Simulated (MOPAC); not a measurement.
# C9H8FN3 (SMILES Cc1cnnn1-c1cccc(F)c1) at PM3(4 orbitals) (COSMO benzene, active occupied 3, ci CISD, root 1)

Aim: the energy change on altering one bond length of C9H8FN3 at PM3(4 orbitals) (COSMO benzene, active occupied 3, ci CISD, root 1), from 2 runs. Input form: an ASE script.

The results are computed with MOPAC 23.2.5.

7 further runs of the same task are left out: 2 that didn't finish, 5 set aside as unsound or not needed.

### 1 Starting point

The species is C9H8FN3 (21 atoms), meant as a singlet with charge 0. SMILES: `Cc1cnnn1-c1cccc(F)c1`. Geometry: a rough force-field guess. This is one conformer, not always the lowest.

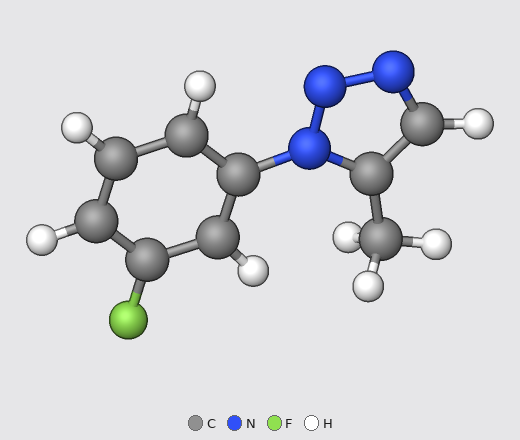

The structure, seen from a chosen angle (carbon grey, nitrogen blue, fluorine green, hydrogen white).

### 2 Energy and gradient at PM3(4 orbitals) (COSMO benzene, active occupied 3, ci CISD, root 1)

job.py

```python
from ase.calculators.mopac import MOPAC
from ase import Atoms

atoms = Atoms(
    ['C', 'C', 'C', 'N', 'N', 'N', 'C', 'C', 'C', 'C', 'C', 'F', 'C', 'H', 'H', 'H', 'H', 'H', 'H', 'H', 'H'],
    positions=[
        [-2.099800, 1.605600, 0.266400],
        [-2.061900, 0.128900, 0.237200],
        [-3.122800, -0.747900, 0.343300],
        [-2.685400, -2.026700, 0.271900],
        [-1.372700, -1.994500, 0.122900],
        [-0.949600, -0.698800, 0.096500],
        [0.443800, -0.424300, -0.057700],
        [1.337900, -1.509300, -0.177900],
        [2.712900, -1.300900, -0.331100],
        [3.215800, -0.005900, -0.366600],
        [2.339000, 1.063600, -0.248700],
        [2.821100, 2.313200, -0.282600],
        [0.965400, 0.871300, -0.095400],
        [-1.728800, 2.029800, -0.671300],
        [-3.129100, 1.961500, 0.389700],
        [-1.525700, 1.999800, 1.110100],
        [-4.171900, -0.517300, 0.466800],
        [0.981000, -2.539200, -0.154600],
        [3.384100, -2.151600, -0.421900],
        [4.278900, 0.176900, -0.484700],
        [0.368000, 1.765800, -0.012200],
    ],
)
mopac = MOPAC(label="job", method="PM3", task="1SCF GRADIENTS SHIFT=50 PL DISP C.I.=(4,3) PULAY EPS=2.27 ITRY=50 MECI CISD AUX(PRECISION=9) THREADS=1", charge=0)
atoms.calc = mopac
epot = atoms.get_potential_energy()
print("energy / eV: %.6f" % epot)
print("forces (eV/A):")
for sym, f in zip(atoms.get_chemical_symbols(), atoms.get_forces()):
    print(f"{sym:2s} {f[0]:10.5f} {f[1]:10.5f} {f[2]:10.5f}")
```

Run with:

```
$ export ASE_MOPAC_COMMAND="mopac PREFIX.mop > /dev/null 2>&1"
$ python job.py
```

Log:

```text
energy / eV: 1.953119
forces (eV/A):
C    -0.23713   -0.30538    0.02104
C     0.80681    1.18258   -0.07214
C    -1.88228    0.72482    0.22693
N     2.39186   -0.71209   -0.28403
N    -1.24021   -0.62281    0.13006
N    -0.35251   -0.66128    0.02933
C     1.06535   -0.11306   -0.12371
C     0.55866    0.24365   -0.05973
C    -0.91546    0.27947    0.10918
C     0.28528   -0.49810   -0.04102
C    -0.22040    0.03467    0.02589
F     0.09575    0.33984   -0.00545
C    -0.01535   -0.08815    0.00085
H     0.14637    0.10898   -0.10289
H    -0.14100   -0.03734    0.01571
H     0.16626    0.10634    0.07145
H    -0.35669    0.09041    0.04208
H    -0.09768   -0.29694    0.00625
H     0.15319   -0.21075   -0.02106
H     0.38915    0.00891   -0.04414
H    -0.59999    0.42623    0.07541
```

The calculator wrote job.mop:

```
PM3 1SCF GRADIENTS SHIFT=50 PL DISP C.I.=(4,3) PULAY EPS=2.27 ITRY=50 MECI CISD AUX(PRECISION=9) THREADS=1 RELSCF=0.0001 
Title: ASE calculation

 C  -2.0998 1 1.6056 1 0.2664 1
 C  -2.0619 1 0.1289 1 0.2372 1
 C  -3.1228 1 -0.7479 1 0.3433 1
 N  -2.6854 1 -2.0267 1 0.2719 1
 N  -1.3727 1 -1.9945 1 0.1229 1
 N  -0.9496 1 -0.6988 1 0.0965 1
 C  0.4438 1 -0.4243 1 -0.0577 1
 C  1.3379 1 -1.5093 1 -0.1779 1
 C  2.7129 1 -1.3009 1 -0.3311 1
 C  3.2158 1 -0.0059 1 -0.3666 1
 C  2.339 1 1.0636 1 -0.2487 1
 F  2.8211 1 2.3132 1 -0.2826 1
 C  0.9654 1 0.8713 1 -0.0954 1
 H  -1.7288 1 2.0298 1 -0.6713 1
 H  -3.1291 1 1.9615 1 0.3897 1
 H  -1.5257 1 1.9998 1 1.1101 1
 H  -4.1719 1 -0.5173 1 0.4668 1
 H  0.981 1 -2.5392 1 -0.1546 1
 H  3.3841 1 -2.1516 1 -0.4219 1
 H  4.2789 1 0.1769 1 -0.4847 1
 H  0.368 1 1.7658 1 -0.0122 1
```

Wall time 0.55 s (1 thread of Arm Neoverse N1, shared host).

The roots found:

```
excited state  energy (eV)    label
            1        3.320  triplet
            2        4.055  triplet
            3        4.122  triplet
            4        4.352  singlet
            5        4.795  singlet
            6        5.025  singlet
            7        7.626  triplet
            8        7.650  singlet
            9        7.810  singlet
           10        8.108  triplet
           11        8.236  triplet
           12        8.716  singlet
           13        8.764  singlet
           14       10.442  singlet
           15       10.952  singlet
```

### 3 The distorted shape at the same level

mol.xyz

```xyz
21

C     -1.575087     1.490264     0.204631
C     -1.537187     0.013564     0.175431
C     -2.598087    -0.863236     0.281531
N     -2.160687    -2.142036     0.210131
N     -0.847987    -2.109836     0.061131
N     -0.424887    -0.814136     0.034731
C      0.968513    -0.539636    -0.119469
C      1.862613    -1.624636    -0.239669
C      3.237613    -1.416236    -0.392869
C      3.740513    -0.121236    -0.428369
C      2.863713     0.948264    -0.310469
F      3.345813     2.197864    -0.344369
C      1.490113     0.755964    -0.157169
H     -1.204087     1.914464    -0.733069
H     -2.604387     1.846164     0.327931
H     -1.000987     1.884464     1.048331
H     -4.171900    -0.517300     0.466800
H      1.505713    -2.654536    -0.216369
H      3.908813    -2.266936    -0.483669
H      4.803613     0.061564    -0.546469
H      0.892713     1.650464    -0.073969
```

mopac_ase.py

```python
from ase.calculators.mopac import MOPAC
from ase.io import read

molecule = read("mol.xyz")
pm = MOPAC(label="job", method="PM3", task="1SCF GRADIENTS SHIFT=50 C.I.=(4,3) PL ITRY=50 EPS=2.27 DISP CISD PULAY MECI AUX(PRECISION=6) THREADS=1", charge=0)
molecule.calc = pm
e = molecule.get_potential_energy()
print(f"heat of formation: {e:.6f} eV")
print("dipole (e A):", molecule.get_dipole_moment().round(4))
```

Run with:

```
$ export ASE_MOPAC_COMMAND="mopac PREFIX.mop > /dev/null 2>&1"
$ python mopac_ase.py
```

Log:

```text
heat of formation: 4.102649 eV
dipole (e A): [ 0.2286  0.7122 -0.0139]
```

The calculator wrote job.mop:

```
PM3 1SCF GRADIENTS SHIFT=50 C.I.=(4,3) PL ITRY=50 EPS=2.27 DISP CISD PULAY MECI AUX(PRECISION=6) THREADS=1 RELSCF=0.0001 
Title: ASE calculation

 C  -1.575087 1 1.490264 1 0.204631 1
 C  -1.537187 1 0.013564 1 0.175431 1
 C  -2.598087 1 -0.863236 1 0.281531 1
 N  -2.160687 1 -2.142036 1 0.210131 1
 N  -0.847987 1 -2.109836 1 0.061131 1
 N  -0.424887 1 -0.814136 1 0.034731 1
 C  0.968513 1 -0.539636 1 -0.119469 1
 C  1.862613 1 -1.624636 1 -0.239669 1
 C  3.237613 1 -1.416236 1 -0.392869 1
 C  3.740513 1 -0.121236 1 -0.428369 1
 C  2.863713 1 0.948264 1 -0.310469 1
 F  3.345813 1 2.197864 1 -0.344369 1
 C  1.490113 1 0.755964 1 -0.157169 1
 H  -1.204087 1 1.914464 1 -0.733069 1
 H  -2.604387 1 1.846164 1 0.327931 1
 H  -1.000987 1 1.884464 1 1.048331 1
 H  -4.1719 1 -0.5173 1 0.4668 1
 H  1.505713 1 -2.654536 1 -0.216369 1
 H  3.908813 1 -2.266936 1 -0.483669 1
 H  4.803613 1 0.061564 1 -0.546469 1
 H  0.892713 1 1.650464 1 -0.073969 1
```

It took 1.3 s on 1 thread of Arm Neoverse N1, shared host.

The roots found:

```
excited state  energy (eV)    label
            1        3.307  triplet
            2        3.984  triplet
            3        4.098  triplet
            4        4.340  singlet
            5        4.748  singlet
            6        5.005  singlet
            7        7.604  triplet
            8        7.628  singlet
            9        7.808  singlet
           10        8.039  triplet
           11        8.213  triplet
           12        8.562  singlet
           13        8.486  singlet
           14       10.413  singlet
           15       10.956  singlet
```

### 4 What came out

Level: PM3(4 orbitals) (COSMO benzene, active occupied 3, ci CISD, root 1).

```
                                                          quantity          value
                                         first shape: total energy   -77.70093 Eh
                                        first shape: dipole moment         3.87 D
                                          first shape: HOMO energy       -9.76 eV
                                          first shape: LUMO energy       -1.07 eV
                                        first shape: HOMO–LUMO gap        8.69 eV
            first shape: heat of formation at this unrelaxed shape  45.0 kcal/mol
                             first shape: largest force on an atom     2.512 eV/Å
    first shape: lowest excitation energy within this active space        3.32 eV
                                     distorted shape: total energy   -77.62194 Eh
                                    distorted shape: dipole moment         3.59 D
                                      distorted shape: HOMO energy       -9.68 eV
                                      distorted shape: LUMO energy       -1.01 eV
                                    distorted shape: HOMO–LUMO gap        8.67 eV
        distorted shape: heat of formation at this unrelaxed shape  94.6 kcal/mol
                         distorted shape: largest force on an atom     7.300 eV/Å
distorted shape: lowest excitation energy within this active space        3.31 eV
energy change with the C3–H17 bond stretched from 1.081 to 1.622 Å       2.150 eV
```

With the C3–H17 bond stretched from 1.081 to 1.622 Å the energy rises by 2.15 eV (207 kJ/mol). The first shape isn't relaxed at this level, so the change isn't measured from a minimum. A restricted reference can't describe the breaking bond well at this length. The largest force (first shape) is 2.51 eV/Å: the shape isn't a stationary point for this species at this level.
